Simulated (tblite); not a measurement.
Geometry relaxation of C6H3BrF

C6H3BrF, multiplicity 2, SMILES Fc1[c]cc(Br)cc1, computed with GFN2-xTB geometry optimisation, gas phase (tblite 0.8.0).

It belongs to a series of runs on one base structure; here: H removed from aryl C.

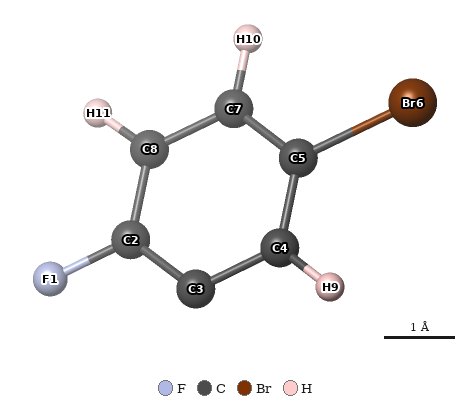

Fig. 1: The structure as given in the input (ball-and-stick view, seen at a tilt; atoms are numbered from 1 in the order of the input).

## Key numbers

```csv
quantity,value
outcome,converged
total energy,−627.9804 eV
hardware,"1 CPU thread, shared host"
peak memory,0.18 GiB
```

## Input file
```
{"job": {"kind": "relax", "xc": "GFN2-xTB", "basis": "xTB"}, "charge": 0, "multiplicity": 2}
F     -2.805200    -0.652600    -0.100400
C     -1.496700    -0.433700    -0.065700
C     -0.612700    -1.527900    -0.054200
C      0.753000    -1.296300    -0.020600
C      1.240900     0.001000     0.041800
Br     3.102400     0.302300     0.093400
C      0.367000     1.093600     0.032100
C     -1.004300     0.871500    -0.005400
H      1.432400    -2.158800    -0.012400
H      0.740600     2.107800     0.076500
H     -1.712100     1.695800    -0.011100
```

The first line tells a small driver script what to run in tblite; the rest is the geometry in Å.

Launch command:
```bash
OMP_NUM_THREADS=1 python <driver script> task.json out
```

## What the program printed
```
step      E/eV     max force
  0    -627.87467    2.281
  1    -627.95756    0.616
  2    -627.97167    0.311
  3    -627.97740    0.192
  4    -627.97889    0.150
  5    -627.97988    0.072
  6    -627.98011    0.045
  7    -627.98029    0.039
  8    -627.98036    0.022
  9    -627.98039    0.014
 10    -627.98041    0.013
 11    -627.98041    0.014
 12    -627.98042    0.012
 13    -627.98043    0.006
```

## Trajectory as extended XYZ (Å, eV, eV/Å), 14 frames, from step=0 to step=13
```
11
Properties=species:S:1:pos:R:3:forces:R:3 step=0 energy=-627.87467
F    -2.8052   -0.6526   -0.1004   -0.4780   0.1480  -0.0300
C    -1.4967   -0.4337   -0.0657    1.0820  -1.2120   0.1280
C    -0.6127   -1.5279   -0.0542    0.5750   2.2070  -0.0360
C     0.7530   -1.2963   -0.0206   -0.7630  -1.2820   0.0770
C     1.2409    0.0010    0.0418   -0.5920   0.6160  -0.1200
Br    3.1024    0.3023    0.0934    0.2010  -0.0030   0.0180
C     0.3670    1.0936    0.0321   -0.1940  -0.4580   0.0920
C    -1.0043    0.8715   -0.0054    0.1990  -0.1740  -0.1030
H     1.4324   -2.1588   -0.0124   -0.2260   0.5090  -0.0210
H     0.7406    2.1078    0.0765    0.0440  -0.1470  -0.0170
H    -1.7121    1.6958   -0.0111    0.1520  -0.2040   0.0130
11
Properties=species:S:1:pos:R:3:forces:R:3 step=1 energy=-627.95756
F    -2.8120   -0.6505   -0.1009    0.1570   0.1030  -0.0110
C    -1.4813   -0.4510   -0.0638   -0.3660   0.4110   0.0910
C    -0.6045   -1.4964   -0.0547    0.3750   0.3840  -0.0470
C     0.7421   -1.3146   -0.0195    0.2720   0.2670   0.1130
C     1.2324    0.0098    0.0401   -0.2430  -0.5540  -0.1150
Br    3.1053    0.3023    0.0937    0.0300  -0.0210   0.0110
C     0.3643    1.0871    0.0334   -0.1490   0.1440   0.0740
C    -1.0014    0.8690   -0.0069   -0.1520  -0.3640  -0.0900
H     1.4292   -2.1515   -0.0128   -0.0430   0.1360  -0.0160
H     0.7412    2.1057    0.0762   -0.0220  -0.2650  -0.0190
H    -1.7099    1.6929   -0.0109    0.1410  -0.2400   0.0080
11
Properties=species:S:1:pos:R:3:forces:R:3 step=2 energy=-627.97167
F    -2.8107   -0.6488   -0.1011    0.0380   0.0610  -0.0110
C    -1.4845   -0.4475   -0.0624   -0.2070   0.1470   0.0630
C    -0.5983   -1.4873   -0.0554    0.0200   0.2330  -0.0420
C     0.7446   -1.3131   -0.0178    0.2710   0.1310   0.0800
C     1.2281    0.0032    0.0383   -0.0860  -0.0290  -0.0700
Br    3.1060    0.3020    0.0938   -0.0240  -0.0280   0.0070
C     0.3619    1.0883    0.0346   -0.0780  -0.1890   0.0430
C    -1.0032    0.8636   -0.0083   -0.0470  -0.0180  -0.0510
H     1.4282   -2.1487   -0.0130    0.0190   0.0470  -0.0120
H     0.7410    2.1018    0.0760    0.0030  -0.1630  -0.0110
H    -1.7077    1.6892   -0.0108    0.0910  -0.1920   0.0040
11
Properties=species:S:1:pos:R:3:forces:R:3 step=3 energy=-627.97740
F    -2.8099   -0.6468   -0.1014   -0.1130   0.0230  -0.0110
C    -1.4889   -0.4443   -0.0604   -0.0190   0.0200   0.0310
C    -0.5954   -1.4773   -0.0566    0.0320   0.0670  -0.0200
C     0.7505   -1.3110   -0.0155   -0.0530   0.0490   0.0330
C     1.2243    0.0012    0.0361    0.1570   0.1070  -0.0240
Br    3.1059    0.3013    0.0941   -0.0430  -0.0110   0.0050
C     0.3593    1.0840    0.0360   -0.0480  -0.0600   0.0140
C    -1.0046    0.8615   -0.0099    0.0200   0.0540  -0.0140
H     1.4281   -2.1464   -0.0134    0.0950  -0.0470  -0.0060
H     0.7410    2.0969    0.0756   -0.0100  -0.1620  -0.0080
H    -1.7049    1.6837   -0.0106   -0.0160  -0.0400   0.0010
11
Properties=species:S:1:pos:R:3:forces:R:3 step=4 energy=-627.97889
F    -2.8115   -0.6460   -0.1017   -0.0920   0.0200  -0.0080
C    -1.4904   -0.4431   -0.0594   -0.0020  -0.0140   0.0150
C    -0.5939   -1.4737   -0.0571   -0.0480   0.0190  -0.0110
C     0.7509   -1.3097   -0.0144    0.0230   0.0030   0.0180
C     1.2258    0.0019    0.0352    0.1160   0.0940  -0.0090
Br    3.1053    0.3010    0.0942   -0.0170   0.0010   0.0040
C     0.3578    1.0825    0.0366    0.0280  -0.0580   0.0020
C    -1.0046    0.8615   -0.0106   -0.0120   0.0240  -0.0010
H     1.4295   -2.1465   -0.0136    0.0540  -0.0070  -0.0040
H     0.7409    2.0931    0.0754   -0.0010  -0.0990  -0.0050
H    -1.7045    1.6817   -0.0106   -0.0480   0.0160   0.0000
11
Properties=species:S:1:pos:R:3:forces:R:3 step=5 energy=-627.97988
F    -2.8143   -0.6448   -0.1020   -0.0360   0.0200  -0.0030
C    -1.4919   -0.4420   -0.0584   -0.0360  -0.0260  -0.0030
C    -0.5937   -1.4706   -0.0578    0.0200  -0.0270   0.0030
C     0.7525   -1.3085   -0.0131   -0.0120  -0.0030  -0.0020
C     1.2291    0.0038    0.0343    0.0340  -0.0130   0.0030
Br    3.1045    0.3008    0.0944    0.0330   0.0180   0.0050
C     0.3575    1.0802    0.0371    0.0080  -0.0450  -0.0120
C    -1.0053    0.8615   -0.0111    0.0050   0.0120   0.0120
H     1.4316   -2.1465   -0.0138    0.0190   0.0220  -0.0010
H     0.7407    2.0880    0.0751    0.0190  -0.0050  -0.0010
H    -1.7052    1.6806   -0.0106   -0.0540   0.0470  -0.0010
11
Properties=species:S:1:pos:R:3:forces:R:3 step=6 energy=-627.98011
F    -2.8155   -0.6443   -0.1022   -0.0210   0.0170  -0.0020
C    -1.4928   -0.4422   -0.0582   -0.0060  -0.0180  -0.0040
C    -0.5934   -1.4706   -0.0579   -0.0140  -0.0070   0.0050
C     0.7525   -1.3082   -0.0129    0.0150  -0.0100  -0.0050
C     1.2304    0.0040    0.0341    0.0030  -0.0350   0.0030
Br    3.1049    0.3010    0.0945    0.0410   0.0190   0.0040
C     0.3575    1.0791    0.0370    0.0160  -0.0080  -0.0100
C    -1.0053    0.8618   -0.0110   -0.0290  -0.0110   0.0100
H     1.4323   -2.1462   -0.0138    0.0070   0.0290   0.0000
H     0.7410    2.0870    0.0750    0.0170  -0.0040  -0.0010
H    -1.7062    1.6812   -0.0106   -0.0280   0.0270   0.0000
11
Properties=species:S:1:pos:R:3:forces:R:3 step=7 energy=-627.98029
F    -2.8169   -0.6435   -0.1023    0.0020   0.0110  -0.0010
C    -1.4935   -0.4427   -0.0581   -0.0070   0.0020  -0.0030
C    -0.5934   -1.4706   -0.0579   -0.0090  -0.0030   0.0050
C     0.7528   -1.3081   -0.0129    0.0040  -0.0130  -0.0060
C     1.2315    0.0035    0.0341   -0.0200  -0.0240   0.0030
Br    3.1060    0.3016    0.0947    0.0350   0.0170   0.0040
C     0.3578    1.0781    0.0367   -0.0100   0.0030  -0.0070
C    -1.0059    0.8618   -0.0107   -0.0130  -0.0100   0.0070
H     1.4331   -2.1454   -0.0139    0.0060   0.0180   0.0000
H     0.7415    2.0859    0.0750    0.0140  -0.0020  -0.0020
H    -1.7075    1.6821   -0.0106   -0.0020   0.0000   0.0000
11
Properties=species:S:1:pos:R:3:forces:R:3 step=8 energy=-627.98036
F    -2.8175   -0.6429   -0.1024    0.0050   0.0070  -0.0010
C    -1.4940   -0.4429   -0.0581    0.0020   0.0060  -0.0020
C    -0.5936   -1.4707   -0.0578   -0.0120   0.0000   0.0040
C     0.7528   -1.3084   -0.0130   -0.0060  -0.0050  -0.0050
C     1.2317    0.0030    0.0341   -0.0180  -0.0060   0.0020
Br    3.1071    0.3021    0.0949    0.0170   0.0130   0.0030
C     0.3577    1.0776    0.0364   -0.0070   0.0070  -0.0030
C    -1.0063    0.8617   -0.0105   -0.0090  -0.0030   0.0040
H     1.4336   -2.1448   -0.0139    0.0100   0.0030   0.0000
H     0.7420    2.0854    0.0749    0.0090  -0.0080  -0.0030
H    -1.7081    1.6824   -0.0106    0.0100  -0.0130   0.0010
11
Properties=species:S:1:pos:R:3:forces:R:3 step=9 energy=-627.98039
F    -2.8177   -0.6425   -0.1025    0.0030   0.0040  -0.0010
C    -1.4942   -0.4429   -0.0582    0.0020   0.0060   0.0000
C    -0.5938   -1.4707   -0.0577   -0.0080  -0.0020   0.0030
C     0.7527   -1.3086   -0.0131   -0.0070  -0.0030  -0.0030
C     1.2314    0.0027    0.0342   -0.0080   0.0050   0.0010
Br    3.1079    0.3027    0.0950   -0.0010   0.0080   0.0020
C     0.3575    1.0775    0.0363   -0.0070   0.0030   0.0000
C    -1.0067    0.8617   -0.0103    0.0040  -0.0010   0.0010
H     1.4341   -2.1445   -0.0139    0.0080  -0.0020  -0.0010
H     0.7425    2.0850    0.0748    0.0060  -0.0070  -0.0030
H    -1.7082    1.6824   -0.0106    0.0080  -0.0110   0.0020
11
Properties=species:S:1:pos:R:3:forces:R:3 step=10 energy=-627.98041
F    -2.8178   -0.6423   -0.1025    0.0010   0.0030  -0.0010
C    -1.4943   -0.4428   -0.0582    0.0010   0.0000   0.0010
C    -0.5940   -1.4707   -0.0576   -0.0030  -0.0030   0.0010
C     0.7526   -1.3088   -0.0132   -0.0050   0.0000  -0.0020
C     1.2312    0.0026    0.0342   -0.0020   0.0030   0.0000
Br    3.1082    0.3030    0.0951   -0.0110   0.0060   0.0020
C     0.3573    1.0774    0.0362    0.0020   0.0000   0.0010
C    -1.0067    0.8616   -0.0102    0.0040   0.0020   0.0000
H     1.4344   -2.1443   -0.0140    0.0040  -0.0010  -0.0010
H     0.7428    2.0848    0.0747    0.0050  -0.0040  -0.0030
H    -1.7082    1.6822   -0.0105    0.0040  -0.0060   0.0020
11
Properties=species:S:1:pos:R:3:forces:R:3 step=11 energy=-627.98041
F    -2.8178   -0.6421   -0.1026   -0.0010   0.0030  -0.0010
C    -1.4943   -0.4428   -0.0582    0.0010  -0.0010   0.0010
C    -0.5942   -1.4708   -0.0575    0.0000  -0.0030   0.0010
C     0.7524   -1.3089   -0.0133   -0.0010   0.0000   0.0000
C     1.2310    0.0026    0.0342    0.0020   0.0000  -0.0010
Br    3.1081    0.3033    0.0952   -0.0130   0.0050   0.0020
C     0.3573    1.0774    0.0362    0.0030  -0.0020   0.0010
C    -1.0067    0.8616   -0.0101    0.0050  -0.0010   0.0000
H     1.4346   -2.1443   -0.0140    0.0000   0.0010  -0.0010
H     0.7430    2.0846    0.0746    0.0050  -0.0010  -0.0030
H    -1.7081    1.6820   -0.0105   -0.0010  -0.0010   0.0020
11
Properties=species:S:1:pos:R:3:forces:R:3 step=12 energy=-627.98042
F    -2.8178   -0.6419   -0.1026   -0.0010   0.0030  -0.0010
C    -1.4943   -0.4427   -0.0582    0.0000  -0.0040   0.0010
C    -0.5944   -1.4709   -0.0574    0.0030  -0.0020   0.0000
C     0.7523   -1.3090   -0.0134    0.0020   0.0000   0.0010
C     1.2308    0.0026    0.0342    0.0030  -0.0050  -0.0010
Br    3.1078    0.3037    0.0953   -0.0110   0.0040   0.0020
C     0.3573    1.0774    0.0362    0.0050  -0.0020   0.0010
C    -1.0066    0.8615   -0.0101    0.0010  -0.0010  -0.0010
H     1.4348   -2.1442   -0.0140   -0.0030   0.0030  -0.0010
H     0.7433    2.0843    0.0745    0.0040   0.0020  -0.0020
H    -1.7080    1.6818   -0.0104   -0.0030   0.0030   0.0010
11
Properties=species:S:1:pos:R:3:forces:R:3 step=13 energy=-627.98043
F    -2.8178   -0.6416   -0.1027   -0.0010   0.0020   0.0000
C    -1.4943   -0.4428   -0.0581    0.0000  -0.0030   0.0010
C    -0.5945   -1.4711   -0.0573    0.0040  -0.0010  -0.0010
C     0.7521   -1.3091   -0.0135    0.0050  -0.0010   0.0020
C     1.2307    0.0025    0.0342    0.0020  -0.0060  -0.0010
Br    3.1073    0.3042    0.0955   -0.0060   0.0020   0.0010
C     0.3574    1.0774    0.0362    0.0030  -0.0020   0.0000
C    -1.0064    0.8615   -0.0100    0.0000  -0.0020   0.0000
H     1.4350   -2.1441   -0.0141   -0.0050   0.0020  -0.0010
H     0.7438    2.0841    0.0742    0.0020   0.0030  -0.0020
H    -1.7079    1.6816   -0.0103   -0.0040   0.0040   0.0010
```

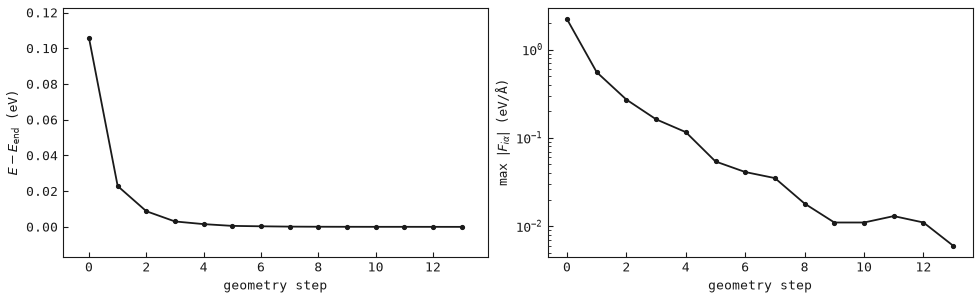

Fig. 2: Progress of the relaxation, step by step (steps are counted from 0).

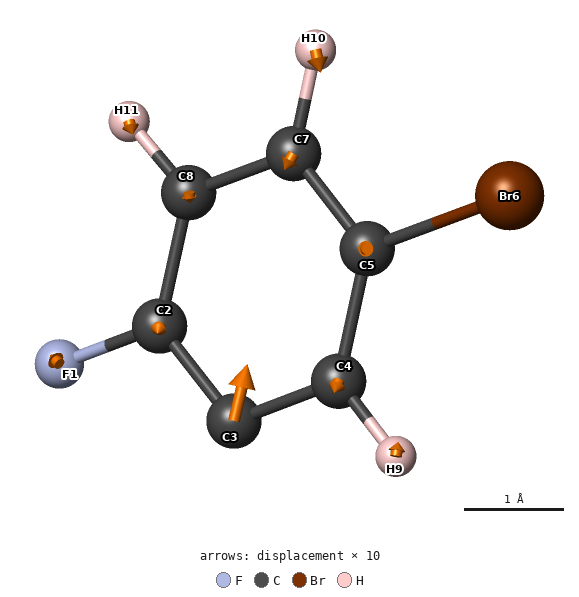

Fig. 3: The starting structure with the displacements as orange arrows, magnified 10 times (ball-and-stick view, seen at a tilt). The two geometries are laid on each other by the best rigid fit. The largest move after the best rigid fit is that of C3, 0.060 Å. Largest moves by element: C 0.060 Å, H 0.024 Å, F 0.017 Å, Br 0.006 Å. Among the contacts that change: C2–C3 1.407 → 1.366 Å, C3–C4 1.386 → 1.357 Å, C4–H9 1.098 → 1.079 Å, C5–Br6 1.886 → 1.902 Å. Among the angles that change: C2–C3–C4 119.3° → 124.3°, C3–C4–H9 118.6° → 122.4°, C3–C4–C5 120.3° → 116.9°. After 13 geometry steps the energy has fallen by 0.106 eV. The largest force component goes from 2.2 to 0.006 eV/Å. (Atoms are counted from 1 in the order of the input.)

Cost: the GFN2-xTB geometry optimisation behind this (11 atoms in its input) took 0.12 s of wall time on one thread of Arm Neoverse N1. The machine was shared with other jobs, which can slow a run.
